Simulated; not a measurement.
# The potential across Ag(100)-p(2x2)-Sn, hollow site

A slab of Ag(100)-p(2x2)-Sn, hollow site between vacuum on both sides (PBE, 10 × 10 k-points in the plane). The curve is the electrostatic potential energy of an electron, averaged over planes parallel to the surface; zero is the Fermi level.

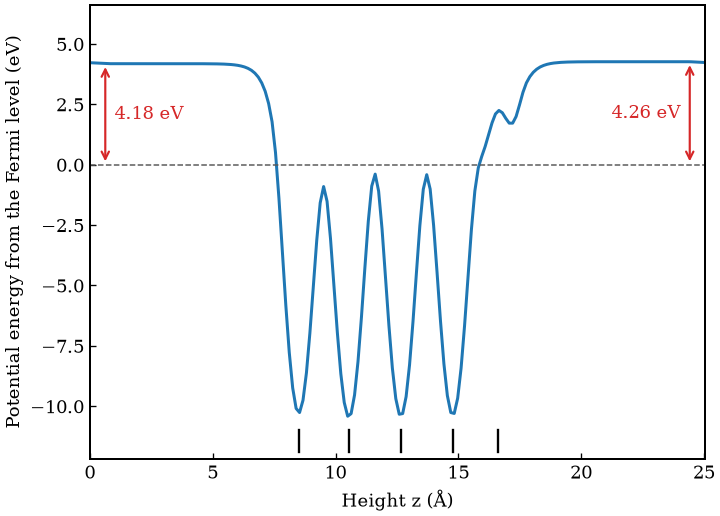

Away from the slab the potential is flat, and its height above the Fermi level is the work function: 4.26 eV on the upper face and 4.18 eV on the lower one. The difference of 0.08 eV is the step that the slab's dipole makes between its two sides. The ticks at the foot mark the five atomic layers, 8.1 Å from the first to the last. Near the atoms the curve depends on how their cores are smoothed; only its flat parts count here. With so few layers the work function can still change by about a tenth of an eV as the slab grows.

Values given without a source come from calculations.

Run time: 99 s on 4 threads of Intel Xeon Platinum 8488C (Sapphire Rapids), shared host (SCF and DOS, PBE, Ag16Sn, 17 atoms, k-mesh 10×10×1, cutoff 420 eV).
